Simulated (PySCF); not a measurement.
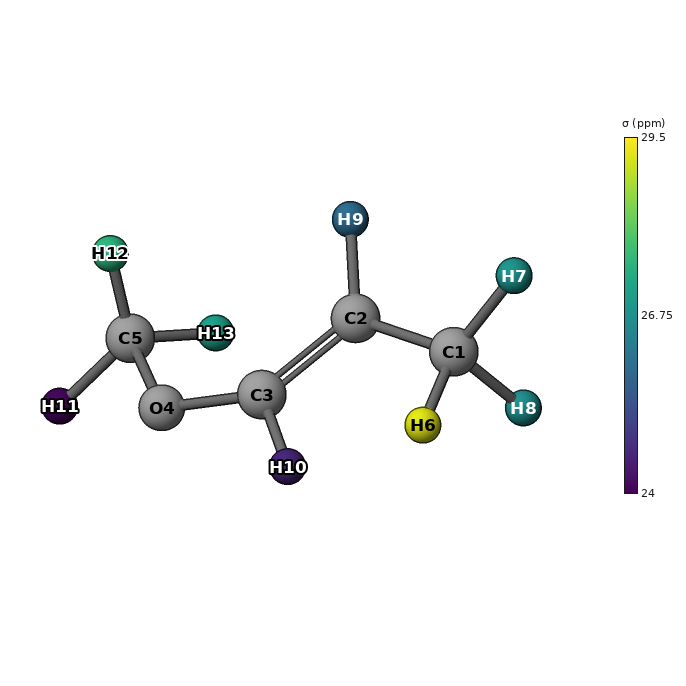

Atoms are coloured by their isotropic NMR shieldings (H only, the others grey). Geometry: a distorted geometry made from a computed GFN2-xTB structure, not a minimum. Level of theory: GIAO PBE0/pcSseg-1 NMR shielding, non-relativistic, gas phase (PySCF 2.14.0).

### Which H atom is the most shielded (lowest chemical shift)?

H6 (29.21 ppm).

### Which H atom is the least shielded (highest chemical shift)?

H11 (24.13 ppm).

### How wide is the range of H shifts?

5.08 ppm.

Give the isotropic NMR shieldings of the H atoms atom by atom.

| atom | σ (ppm) |
| --- | --- |
| H6 | 29.21 |
| H7 | 26.81 |
| H8 | 26.73 |
| H9 | 25.93 |
| H10 | 24.61 |
| H11 | 24.13 |
| H12 | 27.56 |
| H13 | 27.09 |

The PBE0/pcSseg-1 NMR shielding run behind this (13 atoms in its input) took 9.6 s on one thread (processor not recorded).
